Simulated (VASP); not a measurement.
## Run report: CoSi₂, geometry relaxation (part 1 of 3)

- system: CoSi₂ (slab, 6 atoms in the cell)
- method: Kohn-Sham DFT of a periodic cell, r2SCAN with rVV10, VASP PAW PBE potentials, recommended (VASP 6.6.1)

The run did not end well. It belongs to a series of runs on one base structure; here: ladder = r2scan-rvv10.

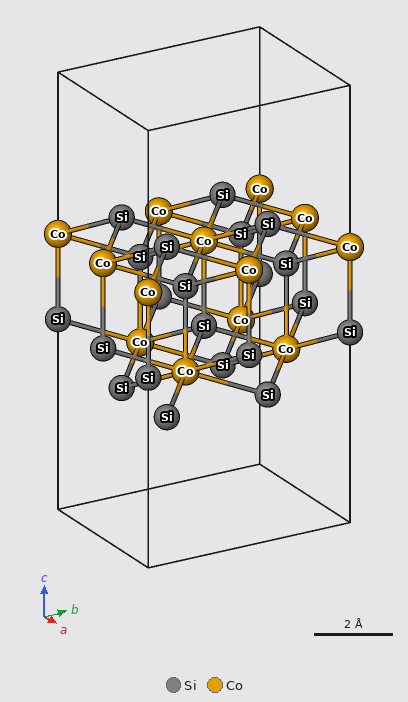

Figure 1. The structure as given in the input (ball-and-stick view of the 2 × 2 repeat of the cell, with the vacuum cut short, seen slightly off an axis).

INCAR
```
PREC     = Accurate       # precision mode
ENCUT    = 520            # plane-wave cutoff, eV
EDIFF    = 1E-6           # SCF threshold, eV
ISMEAR   = 1              # smearing method
SIGMA    = 0.1            # smearing width, eV
LREAL    = F              # projectors in reciprocal space
LASPH    = T              # aspherical terms in the spheres
NELM     = 120            # most SCF steps
ALGO     = Normal         # electronic algorithm
ISIF     = 2              # what is computed and relaxed
LWAVE    = F              # write WAVECAR
LCHARG   = F              # write CHGCAR
LDIPOL   = T            
IDIPOL   = 3            
DIPOL    = 0.5 0.5 0.500
METAGGA  = R2SCAN         # meta-GGA
LMIXTAU  = T            
LUSE_VDW = T            
IVDW_NL  = 2            
BPARAM   = 11.95        
CPARAM   = 0.0093       
IBRION   = 2              # ionic algorithm
NSW      = 90             # ionic steps
EDIFFG   = -0.02          # ionic threshold
KPAR     = 2
```

KPOINTS
```
Automatic mesh
0
Gamma
  12 12 1
```

POSCAR
```
CoSi2
1.0
    3.8404525000      0.0000000000      0.0000000000
   -1.9202262000      3.3259294700      0.0000000000
    0.0000000000      0.0000000000     30.3653439400
Si Co
4 2
Direct
    0.6666670000      0.3333330000      0.4263252500
    0.0000000000      1.0000000000      0.4754417500
    0.3333340000      0.6666660000      0.5245582500
    0.6666670000      0.3333330000      0.5736747500
    0.3333340000      0.6666660000      0.4508835000
    0.0000000000      1.0000000000      0.5491165000
```

Run on 2 threads of Intel Xeon (Granite Rapids), 64 GiB of memory available, shared host.

Run as:
```bash
cat potpaw_PBE.64/Si/POTCAR potpaw_PBE.64/Co/POTCAR > POTCAR
mpirun -np 2 vasp_std > vasp.out
```

OSZICAR
```
N       E                     dE             d eps       ncg     rms          rms(c)
DAV:   1     0.197376445667E+03    0.19738E+03   -0.11757E+04   798   0.122E+03
DAV:   2    -0.500260890377E+02   -0.24740E+03   -0.23913E+03   967   0.302E+02
DAV:   3    -0.682913589870E+02   -0.18265E+02   -0.17976E+02   924   0.106E+02
DAV:   4    -0.689466144557E+02   -0.65526E+00   -0.65276E+00  1240   0.207E+01
DAV:   5    -0.689591259045E+02   -0.12511E-01   -0.12506E-01  1214   0.216E+00    0.212E+01
DAV:   6    -0.765434832748E+02   -0.75844E+01   -0.13902E+02  1160   0.184E+02    0.299E+01
DAV:   7    -0.632964661427E+02    0.13247E+02   -0.59645E+01  1119   0.138E+02    0.725E+00
DAV:   8    -0.634624150623E+02   -0.16595E+00   -0.70706E+00  1218   0.225E+01    0.697E+00
DAV:   9    -0.624329192188E+02    0.10295E+01   -0.32838E+00  1222   0.275E+01    0.233E+00
DAV:  10    -0.625676708075E+02   -0.13475E+00   -0.92504E-02   917   0.297E+00    0.169E+00
DAV:  11    -0.619338976779E+02    0.63377E+00   -0.39105E-02  1222   0.235E+00    0.749E-01
DAV:  12    -0.617737584623E+02    0.16014E+00   -0.15217E-02  1045   0.177E+00    0.585E-01
DAV:  13    -0.612172110197E+02    0.55655E+00   -0.48490E-02  1000   0.338E+00    0.242E-01
DAV:  14    -0.609614996148E+02    0.25571E+00   -0.23873E-02   798   0.184E+00    0.108E-01
DAV:  15    -0.608345952269E+02    0.12690E+00   -0.46168E-03   924   0.979E-01    0.157E-01
DAV:  16    -0.605878854924E+02    0.24671E+00   -0.17923E-02   798   0.121E+00    0.165E-01
DAV:  17    -0.605964697725E+02   -0.85843E-02   -0.20867E-03  1015   0.536E-01    0.951E-02
DAV:  18    -0.605855558385E+02    0.10914E-01   -0.32386E-04   918   0.240E-01    0.119E-01
DAV:  19    -0.605700969415E+02    0.15459E-01   -0.22121E-03   798   0.415E-01    0.954E-02
DAV:  20    -0.605177762851E+02    0.52321E-01   -0.10153E-02   798   0.895E-01    0.326E-02
DAV:  21    -0.605105125492E+02    0.72637E-02   -0.65256E-04  1102   0.205E-01    0.348E-02
DAV:  22    -0.605085955100E+02    0.19170E-02   -0.23550E-05  1136   0.393E-02    0.366E-02
DAV:  23    -0.605039791272E+02    0.46164E-02   -0.13433E-04   808   0.138E-01    0.360E-02
DAV:  24    -0.604824072226E+02    0.21572E-01   -0.13428E-03   798   0.371E-01    0.500E-02
DAV:  25    -0.604812982934E+02    0.11089E-02   -0.29292E-05  1196   0.468E-02    0.601E-02
DAV:  26    -0.604765530000E+02    0.47453E-02   -0.15686E-04   798   0.113E-01    0.413E-02
DAV:  27    -0.604668211390E+02    0.97319E-02   -0.64317E-04   798   0.229E-01    0.371E-02
DAV:  28    -0.604587690090E+02    0.80521E-02   -0.32682E-04   823   0.171E-01    0.463E-02
DAV:  29    -0.604448402640E+02    0.13929E-01   -0.15545E-03   798   0.382E-01    0.737E-02
DAV:  30    -0.604226356218E+02    0.22205E-01   -0.21867E-03   798   0.452E-01    0.838E-02
DAV:  31    -0.604212995112E+02    0.13361E-02   -0.18132E-04   979   0.131E-01    0.771E-02
DAV:  32    -0.604055698377E+02    0.15730E-01   -0.12701E-03   798   0.408E-01    0.192E-02
DAV:  33    -0.603891756225E+02    0.16394E-01   -0.16216E-03   818   0.375E-01    0.297E-02
DAV:  34    -0.603833062081E+02    0.58694E-02   -0.20604E-04   968   0.133E-01    0.289E-02
DAV:  35    -0.603647331705E+02    0.18573E-01   -0.34356E-03   798   0.570E-01    0.387E-02
DAV:  36    -0.603572448073E+02    0.74884E-02   -0.13567E-03   828   0.357E-01    0.567E-02
DAV:  37    -0.603586096197E+02   -0.13648E-02   -0.88863E-05   883   0.983E-02    0.608E-02
DAV:  38    -0.603520995364E+02    0.65101E-02   -0.90630E-04   803   0.312E-01    0.526E-02
DAV:  39    -0.603538098347E+02   -0.17103E-02   -0.12245E-04   803   0.106E-01    0.492E-02
DAV:  40    -0.603538942553E+02   -0.84421E-04   -0.79409E-07   684   0.891E-03    0.489E-02
DAV:  41    -0.603505539081E+02    0.33403E-02   -0.39821E-04   798   0.196E-01    0.460E-02
DAV:  42    -0.603503232236E+02    0.23068E-03   -0.10350E-05   979   0.319E-02    0.457E-02
DAV:  43    -0.603497796575E+02    0.54357E-03   -0.16437E-05   798   0.385E-02    0.466E-02
DAV:  44    -0.603538099133E+02   -0.40303E-02   -0.80280E-04   798   0.291E-01    0.399E-02
DAV:  45    -0.603518341659E+02    0.19757E-02   -0.20830E-04   798   0.143E-01    0.423E-02
DAV:  46    -0.603440667597E+02    0.77674E-02   -0.43857E-03   798   0.589E-01    0.413E-02
DAV:  47    -0.603442316115E+02   -0.16485E-03   -0.48535E-05  1074   0.595E-02    0.390E-02
DAV:  48    -0.603422867422E+02    0.19449E-02   -0.84468E-04   798   0.292E-01    0.400E-02
DAV:  49    -0.603421169809E+02    0.16976E-03   -0.16595E-05  1020   0.407E-02    0.409E-02
DAV:  50    -0.603413639248E+02    0.75306E-03   -0.11712E-03   798   0.336E-01    0.380E-02
DAV:  51    -0.603414084987E+02   -0.44574E-04   -0.27412E-05   863   0.523E-02    0.340E-02
DAV:  52    -0.603410308434E+02    0.37766E-03   -0.10810E-04   798   0.116E-01    0.280E-02
DAV:  53    -0.603410593647E+02   -0.28521E-04   -0.28445E-04   798   0.182E-01    0.255E-02
DAV:  54    -0.603410082596E+02    0.51105E-04   -0.55288E-06   878   0.250E-02    0.250E-02
DAV:  55    -0.603410582530E+02   -0.49993E-04   -0.16301E-05   798   0.492E-02    0.246E-02
DAV:  56    -0.603399841909E+02    0.10741E-02   -0.86672E-04   803   0.171E-01    0.238E-02
DAV:  57    -0.603399209724E+02    0.63219E-04   -0.86144E-06   980   0.219E-02    0.238E-02
DAV:  58    -0.603398715942E+02    0.49378E-04   -0.54864E-07   609   0.622E-03    0.230E-02
DAV:  59    -0.603401240817E+02   -0.25249E-03   -0.88244E-06   798   0.196E-02    0.230E-02
DAV:  60    -0.603402019828E+02   -0.77901E-04   -0.12559E-06   574   0.102E-02    0.231E-02
DAV:  61    -0.603409229073E+02   -0.72092E-03   -0.93550E-04   798   0.190E-01    0.196E-02
DAV:  62    -0.603410427668E+02   -0.11986E-03   -0.23543E-05   873   0.457E-02    0.144E-02
DAV:  63    -0.603409071466E+02    0.13562E-03   -0.32183E-04   798   0.156E-01    0.123E-02
DAV:  64    -0.603408985344E+02    0.86123E-05   -0.21181E-05   813   0.451E-02    0.117E-02
DAV:  65    -0.603409221397E+02   -0.23605E-04   -0.30556E-06   685   0.196E-02    0.114E-02
DAV:  66    -0.603409993789E+02   -0.77239E-04   -0.16854E-04   798   0.110E-01    0.933E-03
DAV:  67    -0.603408875229E+02    0.11186E-03   -0.94359E-05   798   0.103E-01    0.950E-03
DAV:  68    -0.603408248299E+02    0.62693E-04   -0.20083E-04   798   0.130E-01    0.775E-03
DAV:  69    -0.603406419427E+02    0.18289E-03   -0.10013E-04   798   0.102E-01    0.630E-03
DAV:  70    -0.603408019166E+02   -0.15997E-03   -0.28402E-04   798   0.110E-01    0.513E-03
DAV:  71    -0.603408301850E+02   -0.28268E-04   -0.31390E-06   802   0.154E-02    0.475E-03
DAV:  72    -0.603407685885E+02    0.61597E-04   -0.68908E-06   808   0.188E-02    0.458E-03
DAV:  73    -0.603408113436E+02   -0.42755E-04   -0.21806E-06   669   0.113E-02    0.394E-03
DAV:  74    -0.603407570964E+02    0.54247E-04   -0.37267E-06   790   0.131E-02    0.370E-03
DAV:  75    -0.603407578347E+02   -0.73831E-06   -0.40160E-08   509   0.185E-03
   1 F= -.60340758E+02 E0= -.60342089E+02  d E =-.603408E+02
       N       E                     dE             d eps       ncg     rms          rms(c)
DAV:   1    -0.603789502076E+02   -0.38193E-01   -0.11915E+01   798   0.226E+01    0.628E-01
DAV:   2    -0.604116751904E+02   -0.32725E-01   -0.25371E-01  1136   0.541E+00    0.592E-01
DAV:   3    -0.604099642510E+02    0.17109E-02   -0.60388E-02  1194   0.375E+00    0.530E-01
DAV:   4    -0.604060927078E+02    0.38715E-02   -0.19343E-02  1011   0.188E+00    0.190E-01
DAV:   5    -0.604005941044E+02    0.54986E-02   -0.82581E-03   798   0.657E-01    0.531E-02
DAV:   6    -0.604019709158E+02   -0.13768E-02   -0.37794E-03   798   0.470E-01    0.392E-02
DAV:   7    -0.604022968741E+02   -0.32596E-03   -0.35229E-04   828   0.168E-01    0.275E-02
DAV:   8    -0.604023438863E+02   -0.47012E-04   -0.14808E-04   798   0.139E-01    0.877E-03
DAV:   9    -0.604023833248E+02   -0.39439E-04   -0.36875E-05   908   0.613E-02    0.300E-03
DAV:  10    -0.604024061261E+02   -0.22801E-04   -0.40589E-05   798   0.597E-02    0.219E-03
DAV:  11    -0.604024382830E+02   -0.32157E-04   -0.71948E-06   872   0.285E-02    0.107E-03
DAV:  12    -0.604023986157E+02    0.39667E-04   -0.46924E-06   726   0.227E-02    0.724E-04
DAV:  13    -0.604024231166E+02   -0.24501E-04   -0.23729E-06   590   0.174E-02    0.233E-04
DAV:  14    -0.604024225307E+02    0.58594E-06   -0.98226E-07   518   0.131E-02
   2 F= -.60402423E+02 E0= -.60401798E+02  d E =-.616647E-01
       N       E                     dE             d eps       ncg     rms          rms(c)
DAV:   1    -0.604035172768E+02   -0.10942E-02   -0.16159E+00   798   0.825E+00    0.210E-01
DAV:   2    -0.604012472136E+02    0.22701E-02   -0.29860E-02   902   0.165E+00    0.136E-01
DAV:   3    -0.604066587056E+02   -0.54115E-02   -0.59406E-03   894   0.827E-01    0.135E-01
DAV:   4    -0.604062434964E+02    0.41521E-03   -0.22133E-03  1014   0.721E-01    0.881E-02
DAV:   5    -0.604064047794E+02   -0.16128E-03   -0.18676E-03   798   0.442E-01    0.194E-02
DAV:   6    -0.604062461767E+02    0.15860E-03   -0.46105E-04   798   0.174E-01    0.155E-02
DAV:   7    -0.604063165159E+02   -0.70339E-04   -0.70514E-05   808   0.775E-02    0.658E-03
DAV:   8    -0.604064094554E+02   -0.92939E-04   -0.90780E-05   798   0.869E-02    0.296E-03
DAV:   9    -0.604064533719E+02   -0.43917E-04   -0.13760E-05   818   0.384E-02    0.109E-03
DAV:  10    -0.604064546380E+02   -0.12661E-05   -0.38458E-06   742   0.210E-02    0.721E-04
DAV:  11    -0.604064627988E+02   -0.81608E-05   -0.25193E-06   614   0.183E-02    0.325E-04
DAV:  12    -0.604064636637E+02   -0.86497E-06   -0.13049E-06   534   0.139E-02
   3 F= -.60406464E+02 E0= -.60405190E+02  d E =-.657058E-01
       N       E                     dE             d eps       ncg     rms          rms(c)
DAV:   1    -0.604134233181E+02   -0.69605E-02   -0.44715E-01   798   0.427E+00    0.136E-01
DAV:   2    -0.604134119979E+02    0.11320E-04   -0.10781E-02  1051   0.108E+00    0.998E-02
DAV:   3    -0.604149500869E+02   -0.15381E-02   -0.14115E-03  1023   0.437E-01    0.825E-02
DAV:   4    -0.604151670732E+02   -0.21699E-03   -0.69768E-04  1189   0.426E-01    0.882E-02
DAV:   5    -0.604147434671E+02    0.42361E-03   -0.83210E-04   814   0.301E-01    0.212E-02
DAV:   6    -0.604144648352E+02    0.27863E-03   -0.52369E-04   798   0.191E-01    0.673E-03
DAV:   7    -0.604144475610E+02    0.17274E-04   -0.75598E-05   828   0.869E-02    0.533E-03
DAV:   8    -0.604144702431E+02   -0.22682E-04   -0.36670E-06   843   0.216E-02    0.364E-03
DAV:   9    -0.604146579753E+02   -0.18773E-03   -0.61025E-05   798   0.905E-02    0.111E-03
DAV:  10    -0.604147490391E+02   -0.91064E-04   -0.99242E-06   798   0.364E-02    0.719E-04
DAV:  11    -0.604148274204E+02   -0.78381E-04   -0.16314E-05   798   0.484E-02    0.586E-04
DAV:  12    -0.604149407321E+02   -0.11331E-03   -0.23309E-05   798   0.559E-02    0.479E-04
DAV:  13    -0.604149962932E+02   -0.55561E-04   -0.10482E-05   798   0.419E-02    0.449E-04
DAV:  14    -0.604150734250E+02   -0.77132E-04   -0.29920E-05   798   0.613E-02    0.383E-04
DAV:  15    -0.604150948385E+02   -0.21413E-04   -0.28069E-06   714   0.215E-02    0.320E-04
DAV:  16    -0.604151164471E+02   -0.21609E-04   -0.59033E-06   798   0.303E-02    0.323E-04
DAV:  17    -0.604152123490E+02   -0.95902E-04   -0.31276E-05   798   0.618E-02    0.266E-04
DAV:  18    -0.604152658057E+02   -0.53457E-04   -0.17562E-05   798   0.495E-02    0.175E-04
DAV:  19    -0.604152753864E+02   -0.95808E-05   -0.31808E-06   630   0.231E-02    0.119E-04
DAV:  20    -0.604152973215E+02   -0.21935E-04   -0.26093E-06   638   0.202E-02    0.108E-04
DAV:  21    -0.604153203402E+02   -0.23019E-04   -0.70850E-06   798   0.305E-02    0.121E-04
DAV:  22    -0.604153213784E+02   -0.10382E-05   -0.11618E-06   579   0.140E-02    0.902E-05
DAV:  23    -0.604153248391E+02   -0.34607E-05   -0.50319E-07   494   0.870E-03    0.698E-05
DAV:  24    -0.604153394618E+02   -0.14623E-04   -0.38598E-06   758   0.211E-02    0.448E-05
DAV:  25    -0.604153450620E+02   -0.56002E-05   -0.68142E-07   510   0.891E-03    0.286E-05
DAV:  26    -0.604153430582E+02    0.20038E-05   -0.19989E-07   494   0.468E-03    0.299E-05
DAV:  27    -0.604153461593E+02   -0.31010E-05   -0.49538E-07   494   0.730E-03    0.217E-05
DAV:  28    -0.604153478979E+02   -0.17387E-05   -0.28276E-07   494   0.626E-03    0.149E-05
DAV:  29    -0.604153484510E+02   -0.55309E-06   -0.95294E-08   489   0.352E-03
   4 F= -.60415348E+02 E0= -.60413343E+02  d E =-.888479E-02
       N       E                     dE             d eps       ncg     rms          rms(c)
DAV:   1    -0.604178022435E+02   -0.24543E-02   -0.40411E+00   798   0.129E+01    0.441E-01
DAV:   2    -0.604245887321E+02   -0.67865E-02   -0.97620E-02  1088   0.319E+00    0.259E-01
DAV:   3    -0.604322731074E+02   -0.76844E-02   -0.11997E-02  1043   0.116E+00    0.274E-01
DAV:   4    -0.604325700737E+02   -0.29697E-03   -0.34817E-03  1188   0.936E-01    0.166E-01
DAV:   5    -0.604335430308E+02   -0.97296E-03   -0.36539E-03   798   0.542E-01    0.625E-02
DAV:   6    -0.604318960490E+02    0.16470E-02   -0.29431E-03   798   0.426E-01    0.163E-02
DAV:   7    -0.604326784754E+02   -0.78243E-03   -0.66872E-04   798   0.229E-01    0.970E-03
DAV:   8    -0.604328979319E+02   -0.21946E-03   -0.18354E-04   798   0.136E-01    0.468E-03
DAV:   9    -0.604327142252E+02    0.18371E-03   -0.90213E-05   798   0.109E-01    0.359E-03
DAV:  10    -0.604327738482E+02   -0.59623E-04   -0.63761E-05   798   0.912E-02    0.223E-03
DAV:  11    -0.604327813657E+02   -0.75175E-05   -0.10511E-04   798   0.124E-01    0.200E-03
DAV:  12    -0.604327896151E+02   -0.82494E-05   -0.46058E-05   798   0.826E-02    0.171E-03
DAV:  13    -0.604328630586E+02   -0.73443E-04   -0.64366E-05   798   0.921E-02    0.125E-03
DAV:  14    -0.604329750894E+02   -0.11203E-03   -0.19456E-04   798   0.164E-01    0.853E-04
DAV:  15    -0.604331106802E+02   -0.13559E-03   -0.72349E-05   798   0.117E-01    0.857E-04
DAV:  16    -0.604331442451E+02   -0.33565E-04   -0.83706E-05   798   0.106E-01    0.747E-04
DAV:  17    -0.604332594744E+02   -0.11523E-03   -0.22507E-05   798   0.580E-02    0.645E-04
DAV:  18    -0.604333330466E+02   -0.73572E-04   -0.41304E-05   798   0.798E-02    0.545E-04
DAV:  19    -0.604334662678E+02   -0.13322E-03   -0.66075E-05   798   0.924E-02    0.245E-04
DAV:  20    -0.604335442244E+02   -0.77957E-04   -0.18617E-05   803   0.540E-02    0.215E-04
DAV:  21    -0.604335734436E+02   -0.29219E-04   -0.22709E-05   798   0.560E-02    0.144E-04
DAV:  22    -0.604336093120E+02   -0.35868E-04   -0.72368E-06   808   0.320E-02    0.130E-04
DAV:  23    -0.604336444139E+02   -0.35102E-04   -0.14295E-05   798   0.428E-02    0.922E-05
DAV:  24    -0.604336515917E+02   -0.71777E-05   -0.27467E-06   657   0.184E-02    0.698E-05
DAV:  25    -0.604336545161E+02   -0.29244E-05   -0.57465E-07   534   0.993E-03    0.481E-05
DAV:  26    -0.604336606157E+02   -0.60996E-05   -0.16313E-06   574   0.142E-02    0.459E-05
DAV:  27    -0.604336645988E+02   -0.39831E-05   -0.75706E-07   510   0.966E-03    0.315E-05
DAV:  28    -0.604336647111E+02   -0.11227E-06   -0.14055E-07   499   0.399E-03
   5 F= -.60433665E+02 E0= -.60430742E+02  d E =-.272010E-01
       N       E                     dE             d eps       ncg     rms          rms(c)
DAV:   1    -0.603541875126E+02    0.79477E-01   -0.16315E+01   798   0.260E+01    0.809E-01
DAV:   2    -0.604055343385E+02   -0.51347E-01   -0.44583E-01  1202   0.667E+00    0.674E-01
DAV:   3    -0.604212869950E+02   -0.15753E-01   -0.83606E-02  1222   0.439E+00    0.705E-01
DAV:   4    -0.604209751806E+02    0.31181E-03   -0.15326E-02  1125   0.184E+00    0.337E-01
DAV:   5    -0.604338167451E+02   -0.12842E-01   -0.13263E-02   826   0.859E-01    0.880E-02
DAV:   6    -0.604291300239E+02    0.46867E-02   -0.49884E-03   798   0.574E-01    0.427E-02
DAV:   7    -0.604308597775E+02   -0.17298E-02   -0.13402E-03   798   0.322E-01    0.268E-02
DAV:   8    -0.604273234294E+02    0.35363E-02   -0.95099E-04   798   0.336E-01    0.107E-02
DAV:   9    -0.604260622905E+02    0.12611E-02   -0.91909E-04   798   0.306E-01    0.613E-03
DAV:  10    -0.604257381642E+02    0.32413E-03   -0.30773E-04   798   0.200E-01    0.439E-03
DAV:  11    -0.604256165213E+02    0.12164E-03   -0.27567E-04   798   0.192E-01    0.341E-03
DAV:  12    -0.604246620018E+02    0.95452E-03   -0.42736E-04   798   0.230E-01    0.329E-03
```

The VASP run behind this (6 atoms in its input) was stopped at its time limit after 2 h of wall time on 2 MPI ranks of Intel Xeon 6975P-C (Granite Rapids). The machine was shared with other jobs, which can slow a run.
